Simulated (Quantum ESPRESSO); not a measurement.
# Al2O3(0001), one Al layer on each face, stepped through the number of units, part 3 of 13

Aim: how the results for Al2O3(0001), one Al layer on each face change with the number of units.

Quantum ESPRESSO 7.5; plane-wave DFT, PBE, GBRV ultrasoft pseudopotentials.

So far. Step 2 (Variable-cell relaxation of the reference):  The last row is no step: it is a fresh SCF in the final cell with a new plane-wave basis, -2 meV from the row before.

## Step 4: Relaxing the ions, 2 units

What the set-up leaves free in this member is relaxed.

System of this step: Al2O3(0001), one Al layer on each face, 2 units. The cell holds 10 atoms: 4 Al and 6 O. Cell: a = 4.815 Å, b = 4.815 Å, c = 19.912 Å, α = 90.0°, β = 90.0°, γ = 120.0°. It derives from Al2O3. Vacuum lies along c.

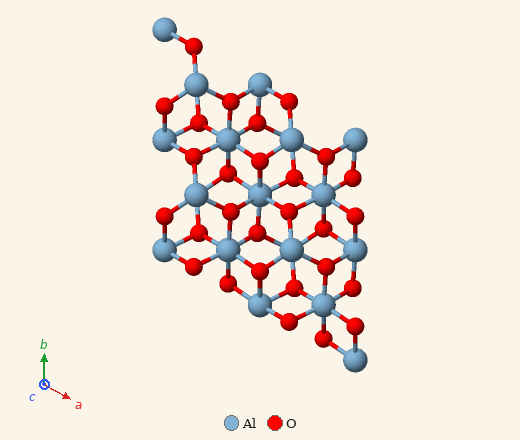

The cell of this step (aluminium light blue, oxygen red). 2×2×1 cells are drawn. Some periodic images of atoms are drawn too.

Contents of m0.relax.in:

```
&control
  prefix = 'm0.relax'
  outdir = './out'
  pseudo_dir = './pseudo'
  nstep = 90
  forc_conv_thr = 6e-05
  calculation = 'relax'
  etot_conv_thr = 1e-07
/
&system
  ibrav = 0
  nat = 10
  ntyp = 2
  ecutwfc = 40
  ecutrho = 200
  occupations = 'fixed'
/
&electrons
  conv_thr = 1e-10
  mixing_beta = 0.4
  electron_maxstep = 120
/
&ions
/
ATOMIC_SPECIES
  Al  26.9815  al_pbe_v1.uspp.F.UPF
  O   15.9990  o_pbe_v1.2.uspp.F.UPF
CELL_PARAMETERS angstrom
  4.81477010500000 0.00000000000000 0.00000000000000
  -2.40738505250000 4.16971322504447 0.00000000000000
  0.00000000000000 0.00000000000000 19.91212100075239
ATOMIC_POSITIONS crystal
  Al  0.333333333300 0.666666666700 0.402343247071
  O   0.360666666700 0.333333333300 0.445013089567
  O   0.666666666700 0.027333333300 0.445013089567
  O   0.972666666700 0.639333333300 0.445013089567
  Al  0.000000000000 0.000000000000 0.487682932063
  Al  0.666666666700 0.333333333300 0.512317067937
  O   0.306000000000 0.000000000000 0.554986910433
  O   0.000000000000 0.306000000000 0.554986910433
  O   0.694000000000 0.694000000000 0.554986910433
  Al  0.333333333300 0.666666666700 0.597656752929
K_POINTS automatic
  6 6 1 0 0 0
```

The run is started by

```
> OMP_NUM_THREADS=1 mpirun -n 8 pw.x -nk 2 -in m0.relax.in > m0.relax.out
```

Output:

```text
[banner, memory and clock lines left out]
Program PWSCF v.7.5 starts

          URL

     Message from routine setup:
     using ibrav=0 with symmetry is DISCOURAGED, use correct ibrav instead

     bravais-lattice index     =            0
     lattice parameter (alat)  =       9.0986  a.u.
     unit-cell volume          =    2697.7138 (a.u.)^3
     number of atoms/cell      =           10
     number of atomic types    =            2
     number of electrons       =        48.00
     number of Kohn-Sham states=           24
     kinetic-energy cutoff     =      40.0000  Ry
     charge density cutoff     =     200.0000  Ry
     scf convergence threshold =      1.0E-10
     mixing beta               =       0.4000
     number of iterations used =            8  plain     mixing
     energy convergence thresh.=      1.0E-07
     force convergence thresh. =      6.0E-05
     Exchange-correlation= SLA  PW   PBE  PBE
                           (   1   4   3   4   0   0   0)
     nstep                     =           90

     celldm(1)=   9.098597  celldm(2)=   0.000000  celldm(3)=   0.000000
     celldm(4)=   0.000000  celldm(5)=   0.000000  celldm(6)=   0.000000

     crystal axes: (cart. coord. in units of alat)
               a(1) = (   1.000000   0.000000   0.000000 )
               a(2) = (  -0.500000   0.866025   0.000000 )
               a(3) = (   0.000000   0.000000   4.135633 )

     reciprocal axes: (cart. coord. in units 2 pi/alat)
               b(1) = (  1.000000  0.577350 -0.000000 )
               b(2) = (  0.000000  1.154701  0.000000 )
               b(3) = (  0.000000 -0.000000  0.241801 )

     PseudoPot. # 1 for Al read from file:
     ./pseudo/al_pbe_v1.uspp.F.UPF
     Pseudo is Ultrasoft + core correction, Zval =  3.0
     Generated by new atomic code, or converted to UPF format
     Using radial grid of  893 points,  3 beta functions with:
                l(1) =   0
                l(2) =   1
                l(3) =   2
     Q(r) pseudized with  8 coefficients,  rinner =    0.900   0.900   0.900
                                                       0.900   0.900

     PseudoPot. # 2 for O  read from file:
     ./pseudo/o_pbe_v1.2.uspp.F.UPF
     Pseudo is Ultrasoft + core correction, Zval =  6.0
     Generated by new atomic code, or converted to UPF format
     Using radial grid of  737 points,  5 beta functions with:
                l(1) =   0
                l(2) =   0
                l(3) =   1
                l(4) =   1
                l(5) =   2
     Q(r) pseudized with  8 coefficients,  rinner =    0.900   0.900   0.900
                                                       0.900   0.900

     atomic species   valence    mass     pseudopotential
     Al                3.00    26.98150     Al( 1.00)
     O                 6.00    15.99900     O ( 1.00)

      6 Sym. Ops., with inversion, found ( 3 have fractional translation)

   Cartesian axes

     site n.     atom                  positions (alat units)
         1        Al     tau(   1) = (  -0.0000000   0.5773503   1.6639439  )
         2        O      tau(   2) = (   0.1940000   0.2886751   1.8404107  )
         3        O      tau(   3) = (   0.6530000   0.0236714   1.8404107  )
         4        O      tau(   4) = (   0.6530000   0.5536789   1.8404107  )
         5        Al     tau(   5) = (   0.0000000   0.0000000   2.0168775  )
         6        Al     tau(   6) = (   0.5000000   0.2886751   2.1187553  )
         7        O      tau(   7) = (   0.3060000   0.0000000   2.2952221  )
         8        O      tau(   8) = (  -0.1530000   0.2650038   2.2952221  )
         9        O      tau(   9) = (   0.3470000   0.6010216   2.2952221  )
        10        Al     tau(  10) = (  -0.0000000   0.5773503   2.4716888  )

     number of k points=     8
                       cart. coord. in units 2pi/alat
        k(    1) = (   0.0000000   0.0000000   0.0000000), wk =   0.0555556
        k(    2) = (   0.0000000   0.1924501   0.0000000), wk =   0.3333333
        k(    3) = (   0.0000000   0.3849002   0.0000000), wk =   0.3333333
        k(    4) = (   0.0000000  -0.5773503   0.0000000), wk =   0.1666667
        k(    5) = (   0.1666667   0.2886751   0.0000000), wk =   0.3333333
        k(    6) = (   0.1666667   0.4811252   0.0000000), wk =   0.3333333
        k(    7) = (   0.3333333   0.5773503   0.0000000), wk =   0.1111111
        k(    8) = (  -0.1666667   0.4811252   0.0000000), wk =   0.3333333

     Dense  grid:   129007 G-vectors     FFT dimensions: (  45,  45, 180)

     Smooth grid:    92143 G-vectors     FFT dimensions: (  45,  45, 160)

     Initial potential from superposition of free atoms

     starting charge      47.9901, renormalised to      48.0000

     negative rho (up, down):  3.608E-04 0.000E+00
     Starting wfcs are   40 randomized atomic wfcs

     per-process dynamical memory:    36.6 Mb

     Self-consistent Calculation

     iteration #  1     ecut=    40.00 Ry     beta= 0.40
     Davidson diagonalization with overlap
     ethr =  1.00E-02,  avg # of iterations =  2.0

     negative rho (up, down):  3.887E-04 0.000E+00

     total energy              =    -220.28285368 Ry
     estimated scf accuracy    <       4.06203956 Ry

     iteration #  2     ecut=    40.00 Ry     beta= 0.40
     Davidson diagonalization with overlap
     ethr =  8.46E-03,  avg # of iterations =  2.9

     negative rho (up, down):  5.100E-04 0.000E+00

     total energy              =    -221.26788322 Ry
     estimated scf accuracy    <       0.24270482 Ry

     iteration #  3     ecut=    40.00 Ry     beta= 0.40
     Davidson diagonalization with overlap
     ethr =  5.06E-04,  avg # of iterations =  4.5

     negative rho (up, down):  5.185E-04 0.000E+00

     total energy              =    -221.23002378 Ry
     estimated scf accuracy    <       0.24233882 Ry

     iteration #  4     ecut=    40.00 Ry     beta= 0.40
     Davidson diagonalization with overlap
     ethr =  5.05E-04,  avg # of iterations =  4.5

     negative rho (up, down):  5.387E-04 0.000E+00

     total energy              =    -221.31399802 Ry
     estimated scf accuracy    <       0.10526947 Ry

     iteration #  5     ecut=    40.00 Ry     beta= 0.40
     Davidson diagonalization with overlap
     ethr =  2.19E-04,  avg # of iterations =  1.0

     negative rho (up, down):  6.137E-04 0.000E+00

     total energy              =    -221.28561961 Ry
     estimated scf accuracy    <       0.08948657 Ry

     iteration #  6     ecut=    40.00 Ry     beta= 0.40
     Davidson diagonalization with overlap
     ethr =  1.86E-04,  avg # of iterations =  3.0

[...]
Al               0.6666666667        0.3333333333        0.5000065872
O                0.3334104075        0.0170782220        0.5545229358
O               -0.0170782220        0.3163321855        0.5545229358
O                0.6836678145        0.6665895925        0.5545229358
Al               0.3333333333        0.6666666667        0.5699861691

     XML data file
     NEW-OLD atomic charge density approx. for the potential

     negative rho (up, down):  9.513E-04 0.000E+00

     per-process dynamical memory:    70.2 Mb

     Self-consistent Calculation

     iteration #  1     ecut=    40.00 Ry     beta= 0.40
     Davidson diagonalization with overlap
     ethr =  1.00E-06,  avg # of iterations =  2.0

     Threshold (ethr) on eigenvalues was too large:
     Diagonalizing with lowered threshold

     Davidson diagonalization with overlap
     ethr =  3.01E-09,  avg # of iterations =  2.9

     negative rho (up, down):  9.520E-04 0.000E+00

     total energy              =    -221.63610821 Ry
     estimated scf accuracy    <       0.00000224 Ry

     iteration #  2     ecut=    40.00 Ry     beta= 0.40
     Davidson diagonalization with overlap
     ethr =  4.67E-09,  avg # of iterations =  2.0

     negative rho (up, down):  9.526E-04 0.000E+00

     total energy              =    -221.63610835 Ry
     estimated scf accuracy    <       0.00000023 Ry

     iteration #  3     ecut=    40.00 Ry     beta= 0.40
     Davidson diagonalization with overlap
     ethr =  4.80E-10,  avg # of iterations =  2.1

     negative rho (up, down):  9.529E-04 0.000E+00

     total energy              =    -221.63610840 Ry
     estimated scf accuracy    <       0.00000002 Ry

     iteration #  4     ecut=    40.00 Ry     beta= 0.40
     Davidson diagonalization with overlap
     ethr =  3.78E-11,  avg # of iterations =  2.0

     negative rho (up, down):  9.532E-04 0.000E+00

     total energy              =    -221.63610840 Ry
     estimated scf accuracy    <          3.8E-09 Ry

     iteration #  5     ecut=    40.00 Ry     beta= 0.40
     Davidson diagonalization with overlap
     ethr =  7.97E-12,  avg # of iterations =  2.0

     negative rho (up, down):  9.532E-04 0.000E+00

     total energy              =    -221.63610840 Ry
     estimated scf accuracy    <          2.3E-10 Ry

     iteration #  6     ecut=    40.00 Ry     beta= 0.40
     Davidson diagonalization with overlap
     ethr =  4.73E-13,  avg # of iterations =  2.0

     negative rho (up, down):  9.532E-04 0.000E+00

     total energy              =    -221.63610840 Ry
     estimated scf accuracy    <          4.1E-11 Ry

     iteration #  7     ecut=    40.00 Ry     beta= 0.40
     Davidson diagonalization with overlap
     ethr =  1.00E-13,  avg # of iterations =  2.2

     negative rho (up, down):  9.533E-04 0.000E+00

     End of self-consistent calculation

          k = 0.0000 0.0000 0.0000 ( 11409 PWs)   bands (ev):

   -21.1725 -19.7460 -19.0941 -19.0941 -18.9650 -18.9650  -8.2955  -7.4496
    -7.4496  -7.2430  -6.5336  -6.5052  -6.5052  -6.2832  -5.6134  -4.3931
    -4.3931  -3.8461  -3.8263  -3.8263  -3.0753  -3.0753  -2.8125  -2.8125

          k = 0.0000 0.1925 0.0000 ( 11506 PWs)   bands (ev):

   -21.0558 -19.6716 -19.2881 -19.2113 -18.9497 -18.9285  -8.3030  -7.8690
    -7.6596  -6.8098  -6.7574  -6.5340  -5.8884  -5.8031  -5.0832  -4.6596
    -4.5294  -4.3136  -3.8237  -3.4683  -3.3898  -3.2203  -3.0194  -2.8155

          k = 0.0000 0.3849 0.0000 ( 11534 PWs)   bands (ev):

   -20.7260 -19.7153 -19.4751 -19.3505 -19.0016 -18.9764  -8.4630  -7.8672
    -7.7721  -6.8297  -6.7146  -5.8699  -5.4566  -5.1779  -5.1072  -4.8874
    -4.5706  -4.2180  -4.2122  -3.8933  -3.4089  -3.1909  -3.1561  -2.9011

          k = 0.0000-0.5774 0.0000 ( 11562 PWs)   bands (ev):

   -20.2854 -20.1985 -19.4176 -19.2174 -19.2016 -18.9956  -8.5709  -7.9351
    -7.4798  -6.6107  -6.5759  -5.9855  -5.9811  -4.9891  -4.9148  -4.8022
    -4.6425  -4.3634  -3.9775  -3.7838  -3.5095  -3.3127  -3.1036  -2.9180

          k = 0.1667 0.2887 0.0000 ( 11507 PWs)   bands (ev):

   -20.8326 -19.5373 -19.4871 -19.4373 -18.9691 -18.9471  -8.2629  -8.0387
    -7.7700  -6.8907  -6.8002  -5.9007  -5.5505  -5.1533  -5.0995  -4.8845
    -4.5814  -4.4672  -3.9691  -3.7816  -3.4242  -3.2289  -3.1301  -2.8354

          k = 0.1667 0.4811 0.0000 ( 11528 PWs)   bands (ev):

   -20.4291 -19.9239 -19.5806 -19.3062 -19.0818 -18.9980  -8.3314  -7.8827
    -7.6656  -6.8158  -6.7197  -6.0627  -5.6795  -5.2753  -5.0338  -4.5604
    -4.5106  -4.3516  -4.0423  -3.8408  -3.4364  -3.1963  -3.0473  -2.9288

          k = 0.3333 0.5774 0.0000 ( 11529 PWs)   bands (ev):

   -20.0420 -20.0420 -19.9239 -19.1418 -19.1051 -19.1051  -7.9845  -7.7796
    -7.7796  -7.0230  -6.5694  -6.5694  -5.6306  -5.2827  -5.2827  -4.3788
    -4.3788  -4.0637  -4.0637  -3.9931  -3.2297  -3.1872  -2.9709  -2.9709

          k =-0.1667 0.4811 0.0000 ( 11528 PWs)   bands (ev):

   -20.4291 -19.9239 -19.5806 -19.3061 -19.0819 -18.9979  -8.3314  -7.8829
    -7.6654  -6.8157  -6.7199  -6.0623  -5.6799  -5.2756  -5.0334  -4.5608
    -4.5106  -4.3511  -4.0426  -3.8405  -3.4370  -3.1960  -3.0475  -2.9286

     highest occupied level (ev):    -2.8125

!    total energy              =    -221.63610840 Ry
     estimated scf accuracy    <          5.1E-12 Ry

     The total energy is the sum of the following terms:
     one-electron contribution =   -1676.07362831 Ry
     hartree contribution      =     855.40469523 Ry
     xc contribution           =     -62.15527781 Ry
     ewald contribution        =     661.18810249 Ry

     convergence has been achieved in   7 iterations

     negative rho (up, down):  9.533E-04 0.000E+00

     Forces acting on atoms (cartesian axes, Ry/au):

     atom    1 type  1   force =     0.00000000    0.00000000   -0.00002000
     atom    2 type  2   force =     0.00027366   -0.00003729   -0.00018166
     atom    3 type  2   force =    -0.00010454    0.00025565   -0.00018166
     atom    4 type  2   force =    -0.00016913   -0.00021836   -0.00018166
     atom    5 type  1   force =     0.00000000    0.00000000    0.00015661
     atom    6 type  1   force =     0.00000000   -0.00000000   -0.00015661
     atom    7 type  2   force =    -0.00027366    0.00003729    0.00018166
     atom    8 type  2   force =     0.00010454   -0.00025565    0.00018166
     atom    9 type  2   force =     0.00016913    0.00021836    0.00018166
     atom   10 type  1   force =     0.00000000    0.00000000    0.00002000

     Total force =     0.000840     Total SCF correction =     0.000011
     Energy error            =      4.1E-06 Ry
     Gradient error          =      2.7E-04 Ry/Bohr

     number of scf cycles    =  13
     number of bfgs steps    =  12

     energy             old  =    -221.6361042853 Ry
     energy             new  =    -221.6361083987 Ry

     CASE: energy            _new < energy            _old

     new trust radius        =       0.0006537631 bohr
     new conv_thr            =            4.6E-12 Ry

ATOMIC_POSITIONS (crystal)
Al               0.3333333333        0.6666666667        0.4300086736
O                0.3332946121        0.3162312452        0.4454657047
O                0.6837687548        0.0170633667        0.4454657047
O                0.9829366333        0.6667053879        0.4454657047
Al               0.0000000000        0.0000000000        0.4999901390
Al               0.6666666667        0.3333333333        0.5000098610
O                0.3333720546        0.0171020881        0.5545342953
O               -0.0171020881        0.3162699666        0.5545342953
O                0.6837300334        0.6666279454        0.5545342953
Al               0.3333333333        0.6666666667        0.5699913264

     XML data file
     NEW-OLD atomic charge density approx. for the potential

     negative rho (up, down):  9.528E-04 0.000E+00

     per-process dynamical memory:    70.2 Mb

     Self-consistent Calculation

     iteration #  1     ecut=    40.00 Ry     beta= 0.40
     Davidson diagonalization with overlap
     ethr =  1
```

The job ended after 4.3 min (8 MPI ranks of Arm Neoverse N1, shared host; peak memory 0.77 GiB).

Step by step:

| step | energy less that of the first step (eV) | largest force (eV/Å) |
| --- | --- | --- |
| 1 | 0.0000 | 6.3917 |
| 2 | -2.0547 | 4.8333 |
| 3 | -3.3126 | 2.5622 |
| 4 | -4.1383 | 1.3910 |
| 5 | -4.4021 | 0.7977 |
| 6 | -4.4935 | 0.6452 |
| 7 | -4.5538 | 0.3414 |
| 8 | -4.5653 | 0.2204 |
| 9 | -4.5722 | 0.0792 |
| 10 | -4.5737 | 0.0608 |
| 11 | -4.5745 | 0.0498 |
| 12 | -4.5749 | 0.0215 |
| 13 | -4.5750 | 0.0085 |
| 14 | -4.5750 | 0.0042 |
| 15 | -4.5750 | 0.0020 |
| 16 | -4.5750 | 0.0004 |

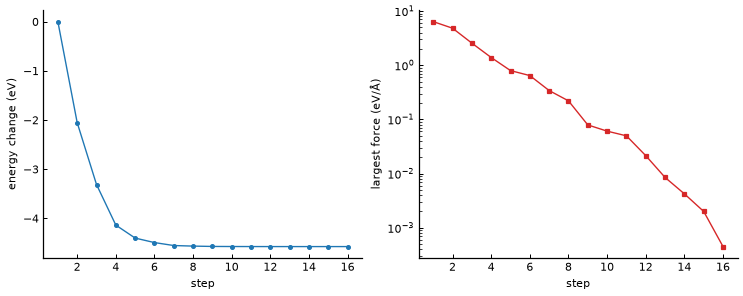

Energy and largest force along the relaxation.

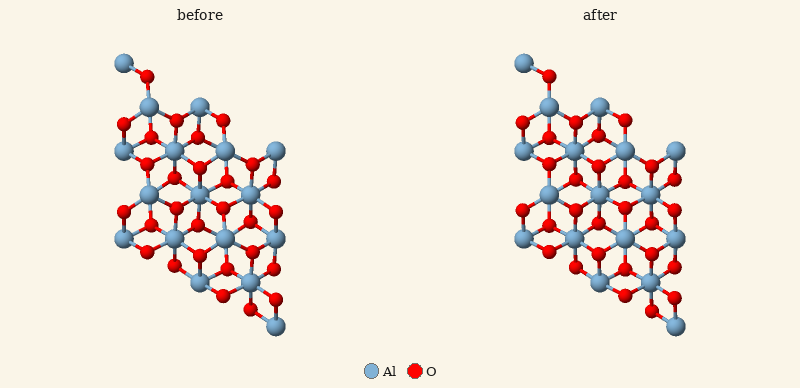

Before and after, at one scale.

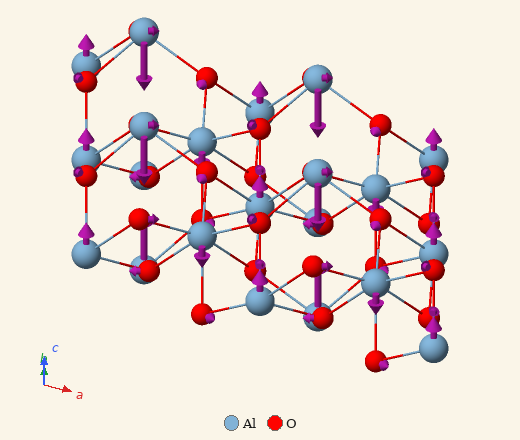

Displacements in the relaxation, exaggerated; the longest in the cell stands for 0.55 Å. 2×2×1 cells are drawn. Some periodic images of atoms are drawn too.

The atoms that moved most (Å):

```
atom      dx      dy      dz  length
 Al1   0.000   0.000   0.551   0.551
Al10   0.000   0.000  -0.551   0.551
 Al6   0.000   0.000  -0.245   0.245
 Al5   0.000   0.000   0.245   0.245
  O3   0.107  -0.043   0.009   0.115
  O8  -0.107   0.043  -0.009   0.115
  O2  -0.090  -0.071   0.009   0.115
  O7   0.090   0.071  -0.009   0.115
```

The relaxed structure:

```cif
data_structure
_symmetry_space_group_name_H-M 'P 1'
_symmetry_Int_Tables_number 1
_cell_length_a 4.8148
_cell_length_b 4.8148
_cell_length_c 19.9121
_cell_angle_alpha 90.000
_cell_angle_beta 90.000
_cell_angle_gamma 120.000
_cell_volume 399.76
loop_
_atom_site_label
_atom_site_type_symbol
_atom_site_fract_x
_atom_site_fract_y
_atom_site_fract_z
_atom_site_occupancy
Al1 Al 0.33333 0.66667 0.43001 1
O2 O 0.33333 0.31625 0.44546 1
O3 O 0.68375 0.01709 0.44546 1
O4 O 0.98291 0.66667 0.44546 1
Al5 Al 0.00000 0.00000 0.50000 1
Al6 Al 0.66667 0.33333 0.50000 1
O7 O 0.33333 0.01709 0.55454 1
O8 O 0.98291 0.31625 0.55454 1
O9 O 0.68375 0.66667 0.55454 1
Al10 Al 0.33333 0.66667 0.56999 1
```

The relaxation lowers the energy by 457 meV an atom.

Numbers from this step:

* free energy: -3015.5129 eV
* valence top, on the run's zero: -2.813 eV

(Continued in part 4 of 13.)

[Logs are printed without paths, hosts, clocks, repeated set-up lines and the standing remarks that a program may print on its own settings, such as how far it seeks lower states.]

[Hosts, paths, dates, database ids (printed as entryN), source tags and the programs' standing remarks are cut or masked in the printed files.]

[Maps of the electrostatic potential energy from the unnamed code leave out the sawtooth potential of an applied field or a dipole correction, so their vacuum need not be flat; planar profiles and work functions include it.]
